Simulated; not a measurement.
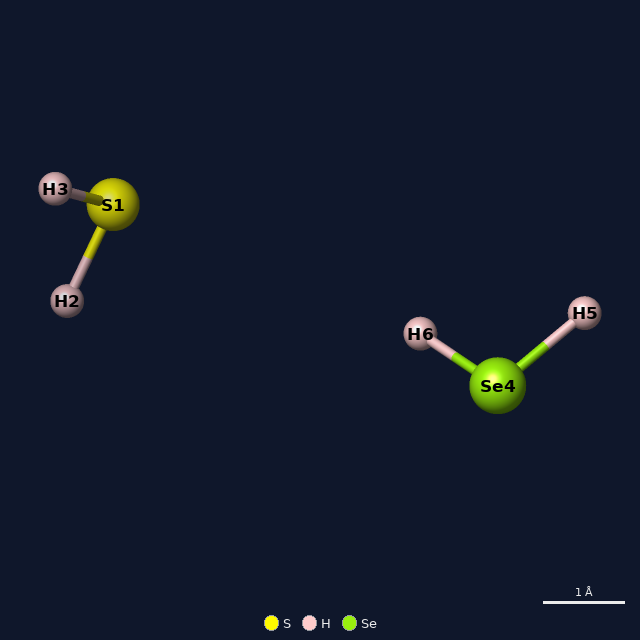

Source: calculation with the program.

Numbered structure. Geometry: a pair of rigid molecules at a changed separation.

Describe the coordination of atom 4.

Answer. Se4 has 2 neighbours (H5 at 1.47, H6 at 1.47 Å); the arrangement is bent.

Describe the coordination of atom 1.

Answer. S1 has 2 neighbours (H2 at 1.34, H3 at 1.34 Å); the arrangement is bent.

Time and hardware: the PBE-D4/def2-TZVPPD run behind this (6 atoms in its input) took 1.6 s (wall time) on 2 threads of Arm Neoverse V1. The host was shared, and the program was a development build.
